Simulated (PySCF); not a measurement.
**C₆H₈N₂: NMR shifts and electronic excitations in gas and solvents**

Aim: compute the NMR shifts and electronic excitations of C₆H₈N₂ (`N#CC[C@H]1C=NCC1`), and see what a dielectric continuum does where one was used.

The runs use PySCF 2.14.0, with density-fitted response routines of our own; the level of theory stands in each step. All values are computed, except where a source is named. Atoms count from 0, in the outputs and in this text.

## 1. Starting geometry

16 atoms, charge 0, multiplicity 1; geometry from: GFN2-xTB.

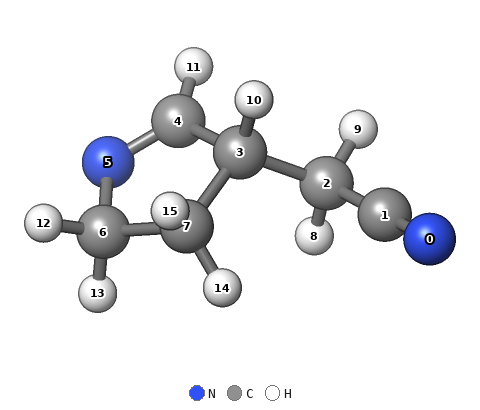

As it starts; nitrogen blue, carbon grey, hydrogen white, atoms numbered; sticks join atoms by distance.

## 2. Optimising the geometry at PBE0-D3(BJ)/def2-SVP

What the job is given:

```
{"job": {"xc": "PBE0", "basis": "def2-SVP", "d3": "d3bj", "grid": 1, "kind": "geom"}, "charge": 0, "multiplicity": 1}
N     -3.080140     0.863132    -1.405643
C     -2.417967     0.343491    -0.632381
C     -1.558988    -0.287346     0.336389
C     -0.218240     0.461673     0.432921
C      0.692542    -0.215858     1.430181
N      1.767144    -0.681993     0.979276
C      1.875208    -0.426822    -0.433906
C      0.623078     0.384545    -0.853277
H     -1.388081    -1.325443     0.035781
H     -2.064703    -0.283629     1.306512
H     -0.415830     1.494810     0.735367
H      0.436140    -0.313756     2.473158
H      2.805799     0.114999    -0.613643
H      1.951489    -1.388779    -0.946814
H      0.080507    -0.108194    -1.658478
H      0.904445     1.378115    -1.196853
```

The log of the run:

```text
step   0  E = -342.27715734  max force = 0.025339
step   1  E = -342.27935059  max force = 0.002812
step   2  E = -342.27938228  max force = 0.000662
step   3  E = -342.27938534  max force = 0.000297
optimisation converged
```

Wall time 42 s (1 thread, shared host).

Along the way:

| step | energy from step 0 (eV) | largest force component (eV/Å) |
| --- | --- | --- |
| 0 | 0.0000 | 1.3030 |
| 1 | -0.0597 | 0.1446 |
| 2 | -0.0605 | 0.0340 |
| 3 | -0.0606 | 0.0153 |

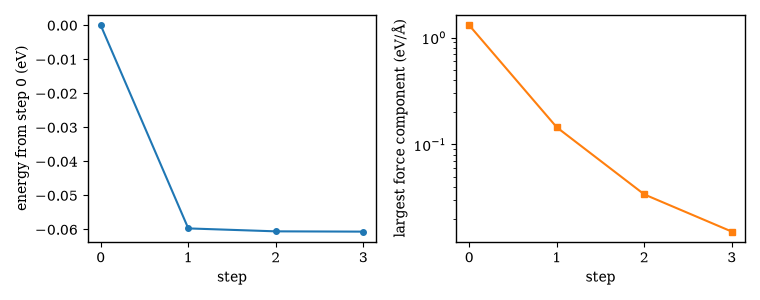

Energy and force, step by step.

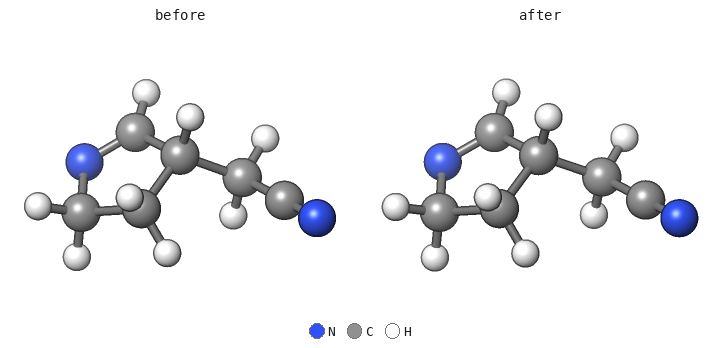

Before and after, at one scale.

Distances of close pairs at the start and the end, largest changes first:

| bond | before (Å) | after (Å) | change (Å) |
| --- | --- | --- | --- |
| C4–H11 | 1.078 | 1.099 | +0.021 |
| C1–C2 | 1.440 | 1.457 | +0.017 |
| N0–C1 | 1.143 | 1.157 | +0.014 |
| N5–C6 | 1.440 | 1.453 | +0.013 |
| C4–N5 | 1.255 | 1.266 | +0.011 |
| C7–H14 | 1.089 | 1.100 | +0.011 |
| C6–H12 | 1.092 | 1.102 | +0.010 |
| C6–H13 | 1.093 | 1.103 | +0.010 |

The next job starts from the end point, and lists it.

| at the end point | value |
| --- | --- |
| point group (found at 0.08 Å tolerance) | C1 |
| rotational constants (GHz, main isotopes) | 5.529, 1.230, 1.075 |
| dipole moment (D) | 1.93 |

## 3. Shielding tensors: PBE0/pcSseg-1 in benzene

What the job is given:

```
{"job": {"kind": "nmr", "xc": "PBE0", "basis": "pcSseg-1", "solvent": "benzene", "pop": true}, "charge": 0, "multiplicity": 1}
N     -3.187024     0.829197    -1.466065
C     -2.500363     0.318364    -0.687035
C     -1.605418    -0.303692     0.280509
C     -0.248103     0.411446     0.374147
C      0.653268    -0.268335     1.380007
N      1.744854    -0.741667     0.946091
C      1.849975    -0.478434    -0.479194
C      0.608730     0.339609    -0.903866
H     -1.459297    -1.357902    -0.008412
H     -2.107578    -0.311293     1.261853
H     -0.438240     1.453168     0.683540
H      0.377235    -0.366762     2.439297
H      2.796261     0.051745    -0.673021
H      1.934896    -1.443049    -1.006980
H      0.061472    -0.132737    -1.732970
H      0.885934     1.345364    -1.247107
```

Level: GIAO PBE0/pcSseg-1 NMR shielding, non-relativistic, IEF-PCM benzene.

The log of the run:

```text
coarse grid: 13600 points
cycle   1  E = -342.3795008202  dE =  1.058e+00  |g| = 4.683e-01  |ddm| = 3.663e+00
cycle   2  E = -342.2454093598  dE =  1.341e-01  |g| = 9.236e-01  |ddm| = 1.155e+00
cycle   3  E = -342.4327421363  dE = -1.873e-01  |g| = 1.059e-01  |ddm| = 7.263e-01
cycle   4  E = -342.4349260849  dE = -2.184e-03  |g| = 5.023e-02  |ddm| = 1.105e-01
cycle   5  E = -342.4354308812  dE = -5.048e-04  |g| = 1.783e-02  |ddm| = 4.321e-02
cycle   6  E = -342.4354928154  dE = -6.193e-05  |g| = 5.705e-03  |ddm| = 1.578e-02
cycle   7  E = -342.4354998673  dE = -7.052e-06  |g| = 1.008e-03  |ddm| = 4.865e-03
final grid: 132208 points
cycle   8  E = -342.4822759432  dE = -3.467e-05  |g| = 7.002e-03  |ddm| = 3.104e-02
cycle   9  E = -342.4822730383  dE =  2.905e-06  |g| = 7.912e-03  |ddm| = 1.332e-02
cycle  10  E = -342.4822886914  dE = -1.565e-05  |g| = 6.491e-04  |ddm| = 6.944e-03
cycle  11  E = -342.4822887713  dE = -7.983e-08  |g| = 2.616e-04  |ddm| = 7.190e-04
cycle  12  E = -342.4822887833  dE = -1.206e-08  |g| = 1.177e-04  |ddm| = 2.533e-04
cycle  13  E = -342.4822887862  dE = -2.942e-09  |g| = 2.593e-05  |ddm| = 8.920e-05
cycle  14  E = -342.4822887864  dE = -1.070e-10  |g| = 1.445e-05  |ddm| = 2.637e-05
converged SCF energy = -342.4822887864

GIAO shielding tensors (ppm)
atom      isotropic    diamagn.    paramagn.     s11        s22        s33       span
  0 N      -29.118     340.468    -369.586   -198.796   -194.934    306.375    505.171
  1 C       57.799     259.406    -201.607    -60.781    -56.558    290.737    351.518
  2 C      162.621     249.286     -86.666    149.606    162.008    176.249     26.643
  3 C      135.550     250.171    -114.621    108.999    136.654    160.996     51.997
  4 C       12.328     253.407    -241.078    -91.469     33.217     95.236    186.705
  5 N     -122.155     329.212    -451.367   -456.452   -121.776    211.763    668.215
  6 C      119.836     247.121    -127.285     77.204    117.105    165.199     87.995
  7 C      157.086     249.781     -92.696    133.254    159.668    178.336     45.082
  8 H       29.440      29.064       0.376     25.455     28.845     34.021      8.566
  9 H       28.776      27.445       1.330     23.453     27.875     34.999     11.547
 10 H       28.252      32.100      -3.848     24.841     26.896     33.019      8.177
 11 H       24.069      29.532      -5.463     22.234     23.513     26.459      4.224
 12 H       27.076      28.784      -1.708     22.829     26.195     32.203      9.374
 13 H       27.151      29.244      -2.092     23.155     26.345     31.955      8.800
 14 H       29.687      32.127      -2.440     24.795     29.754     34.512      9.718
 15 H       29.161      31.411      -2.250     24.016     27.737     35.729     11.713
```

It took 30 s on 1 thread, shared host.

Shifts follow as δ = σ(reference) − σ, with reference shieldings (ppm) from runs at the same level and on the same kind of geometry: 1H TMS 31.25, 13C TMS 184.9, 15N NH3 267.0. The references are single molecules in the same continuum, so shifts against H2O, NH3, PH3, H3PO4 or CFCl3 are not on the usual liquid scales and can be off by tens of ppm.

| atoms | environment | σ (ppm) | δ (ppm) |
| --- | --- | --- | --- |
| C4 | C=N carbon | 12.3 | 172.5 |
| C1 | nitrile carbon | 57.8 | 127.1 |
| C6 | sp3 CH2 bonded to N | 119.8 | 65.0 |
| C3 | sp3 CH in a ring | 135.5 | 49.3 |
| C7 | sp3 CH2 in a ring | 157.1 | 27.8 |
| C2 | sp3 CH2 α to a nitrile | 162.6 | 22.3 |
| H11 | hydrogen on a C=N carbon | 24.07 | 7.19 |
| H12 | hydrogen on an sp3 CH2 bonded to N | 27.08 | 4.18 |
| H13 | hydrogen on an sp3 CH2 bonded to N | 27.15 | 4.10 |
| H10 | hydrogen on an sp3 CH in a ring | 28.25 | 3.00 |
| H9 | hydrogen on an sp3 CH2 α to a nitrile | 28.78 | 2.48 |
| H15 | hydrogen on an sp3 CH2 in a ring | 29.16 | 2.09 |
| H8 | hydrogen on an sp3 CH2 α to a nitrile | 29.44 | 1.81 |
| H14 | hydrogen on an sp3 CH2 in a ring | 29.69 | 1.57 |
| N5 | imine nitrogen | -122.2 | 389.2 |
| N0 | nitrile nitrogen | -29.1 | 296.2 |

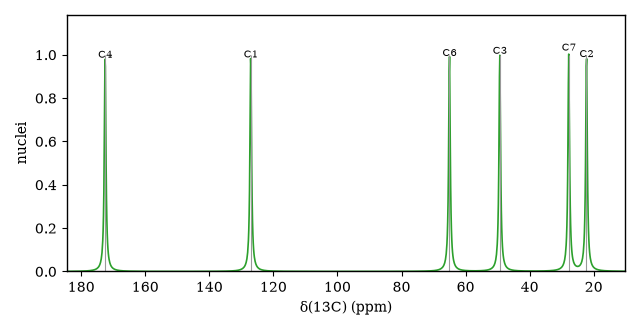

13C lines at the computed shifts, without couplings. Lines are broadened to a width of 0.60 ppm (Lorentzian).

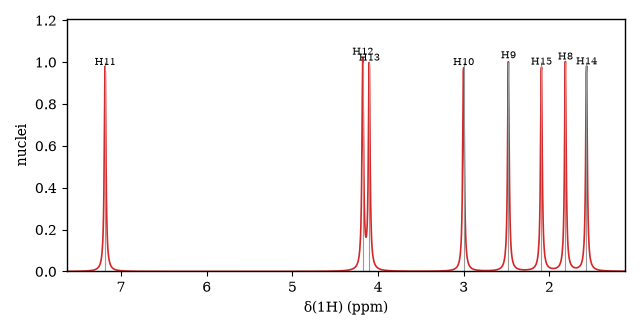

1H lines at the computed shifts, without couplings. Lines are broadened to a width of 0.02 ppm (Lorentzian).

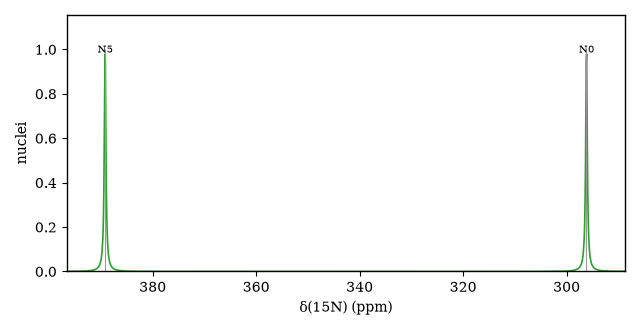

15N lines at the computed shifts, without couplings. Lines are broadened to a width of 0.37 ppm (Lorentzian).

The run also stored atomic charges by several schemes (e):

| atoms | Mulliken | IAO | Hirshfeld | ESP fit |
| --- | --- | --- | --- | --- |
| N0 | -0.29 | -0.28 | -0.26 | -0.54 |
| C1 | 0.08 | 0.15 | 0.09 | 0.48 |
| C2 | -0.16 | -0.29 | -0.03 | -0.58 |
| C3 | -0.36 | -0.14 | -0.02 | 0.54 |
| C4 | 0.13 | 0.01 | 0.04 | 0.14 |
| N5 | -0.40 | -0.28 | -0.17 | -0.59 |
| C6 | -0.03 | -0.16 | -0.03 | 0.26 |
| C7 | -0.21 | -0.29 | -0.07 | -0.27 |

IAO charges:

N0 -0.28; C1 0.15; C2 -0.29; C3 -0.14; C4 0.01; N5 -0.28; C6 -0.16; C7 -0.29; H8 0.18; H9 0.19; H10 0.16; H11 0.15; H12 0.15; H13 0.15; H14 0.14; H15 0.15

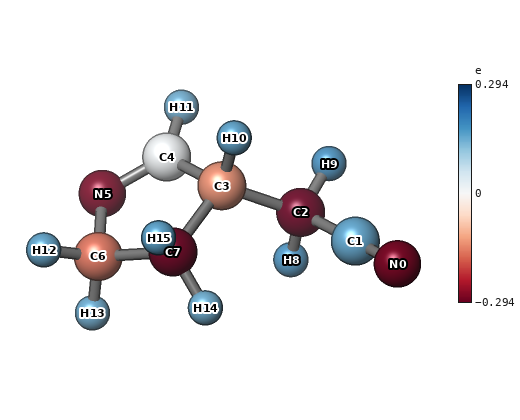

IAO charges, as colours on the atoms.

Mayer bond orders: N0–C1 3.06, C1–C2 1.02, C2–C3 0.97, C3–C4 0.98, C4–N5 1.95, N5–C6 1.00, C6–C7 1.01, C7–C3 1.00.

Ring of atoms C3, C4, N5, C6, C7: NICS(0) -1.7, NICS(1) -3.7, NICS(1)zz -5.3 ppm (means of both faces).

## 4. Shielding tensors: PBE0/pcSseg-1 in tetrahydrofuran

Settings changed since step 3:

```diff
@@ -1,2 +1,2 @@
-{"job": {"kind": "nmr", "xc": "PBE0", "basis": "pcSseg-1", "solvent": "benzene", "pop": true}, "charge": 0, "multiplicity": 1}
+{"job": {"kind": "nmr", "xc": "PBE0", "basis": "pcSseg-1", "solvent": "tetrahydrofuran", "pop": false}, "charge": 0, "multiplicity": 1}
 N     -3.187024     0.829197    -1.466065
```

Level: GIAO PBE0/pcSseg-1 NMR shielding, non-relativistic, IEF-PCM tetrahydrofuran.

The log of the run:

```text
coarse grid: 13600 points
cycle   1  E = -342.3901513571  dE =  1.047e+00  |g| = 4.537e-01  |ddm| = 3.663e+00
cycle   2  E = -342.2823673127  dE =  1.078e-01  |g| = 8.497e-01  |ddm| = 1.067e+00
cycle   3  E = -342.4389988186  dE = -1.566e-01  |g| = 1.026e-01  |ddm| = 6.518e-01
cycle   4  E = -342.4410882761  dE = -2.089e-03  |g| = 4.607e-02  |ddm| = 1.034e-01
cycle   5  E = -342.4415183323  dE = -4.301e-04  |g| = 1.581e-02  |ddm| = 3.898e-02
cycle   6  E = -342.4415663019  dE = -4.797e-05  |g| = 5.253e-03  |ddm| = 1.376e-02
cycle   7  E = -342.4415722531  dE = -5.951e-06  |g| = 9.275e-04  |ddm| = 4.318e-03
final grid: 132208 points
cycle   8  E = -342.4883291260  dE = -3.487e-05  |g| = 6.929e-03  |ddm| = 3.089e-02
cycle   9  E = -342.4883268323  dE =  2.294e-06  |g| = 7.686e-03  |ddm| = 1.300e-02
cycle  10  E = -342.4883416380  dE = -1.481e-05  |g| = 6.197e-04  |ddm| = 6.645e-03
cycle  11  E = -342.4883417123  dE = -7.431e-08  |g| = 2.376e-04  |ddm| = 6.589e-04
cycle  12  E = -342.4883417222  dE = -9.893e-09  |g| = 1.087e-04  |ddm| = 2.256e-04
cycle  13  E = -342.4883417247  dE = -2.504e-09  |g| = 2.050e-05  |ddm| = 7.994e-05
cycle  14  E = -342.4883417248  dE = -8.686e-11  |g| = 7.187e-06  |ddm| = 1.929e-05
converged SCF energy = -342.4883417248

GIAO shielding tensors (ppm)
atom      isotropic    diamagn.    paramagn.     s11        s22        s33       span
  0 N      -20.217     341.430    -361.647   -186.470   -182.068    307.887    494.357
  1 C       55.241     259.345    -204.104    -64.230    -60.343    290.296    354.527
  2 C      162.839     249.426     -86.587    149.263    162.824    176.431     27.168
  3 C      135.734     250.019    -114.285    109.385    136.434    161.381     51.996
  4 C       10.395     253.367    -242.972    -92.396     27.812     95.768    188.164
  5 N     -113.190     330.527    -443.716   -434.445   -118.342    213.217    647.662
  6 C      119.857     247.123    -127.266     76.998    117.065    165.509     88.511
  7 C      157.296     249.877     -92.580    133.544    159.729    178.616     45.072
  8 H       29.259      28.869       0.390     25.203     28.650     33.923      8.720
  9 H       28.584      27.163       1.421     23.217     27.619     34.915     11.698
 10 H       28.129      31.948      -3.819     24.669     26.773     32.946      8.277
 11 H       23.982      29.424      -5.442     22.097     23.522     26.326      4.229
 12 H       27.086      28.825      -1.739     22.793     26.242     32.224      9.432
 13 H       27.138      29.259      -2.121     23.096     26.357     31.961      8.865
 14 H       29.653      32.131      -2.478     24.753     29.712     34.494      9.741
 15 H       29.130      31.396      -2.266     23.982     27.690     35.719     11.737
```

Run time: 28 s. Hardware: 1 thread, shared host.

Key values: δ C4 174.9, C1 130.0, C6 65.4, C3 49.5, H11 7.26, H12 4.16 ppm.

(Part 1 of 2 ends here.)
